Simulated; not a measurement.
```sh
dft run in.yaml --threads 2 --pin off --events-out ev --progress --plain --max-ram 4352MiB
```

```yaml
crystal:
  periodic: [false, false, false]
  atoms:
    - {symbol: F, position_ang: [-0.290417, 0.947158, -1.001925]}
    - {symbol: B, position_ang: [-0.212079, 0.079499, -0.011477]}
    - {symbol: Zn, position_ang: [1.736537, -0.917159, 0.406636]}
    - {symbol: H, position_ang: [-1.234041, -0.109498, 0.606766]}
basis:
  gaussian: {orbitals: def2-TZVPP}
magnetization: {spin_polarized: true, initial_magnetization: 1}
hamiltonian: {xc: pbe0, dispersion: d4}
output: {orbitals: {seedname: orbitals}}
```

Work out the structure from the coordinates.

The molecule is BFHZn. As SMILES it reads `F[BH][Zn]`. Among its groups: B–H bond. The point group is Cs. It is an open-shell species. All atoms lie on one plane. Coordination: 1 B trigonal planar.

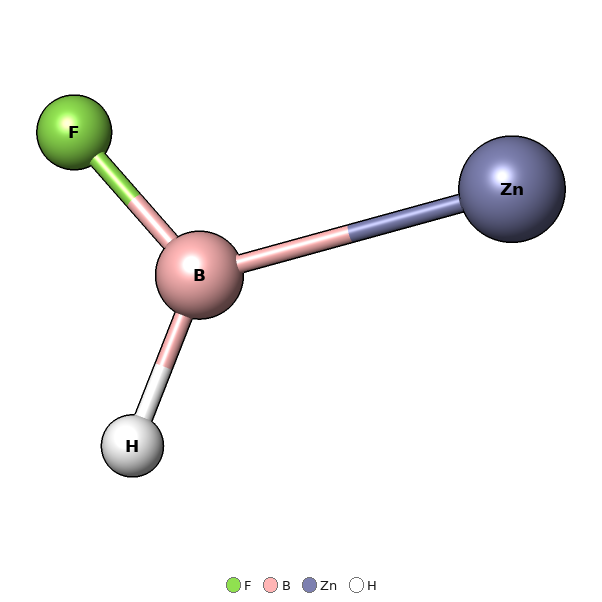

Time and hardware: the PBE0-D4/def2-TZVPP run behind this (4 atoms in its input) took 4.2 s of wall time on 2 threads of Arm Neoverse V1. The host was shared, so the time is rough. The program was a development build.
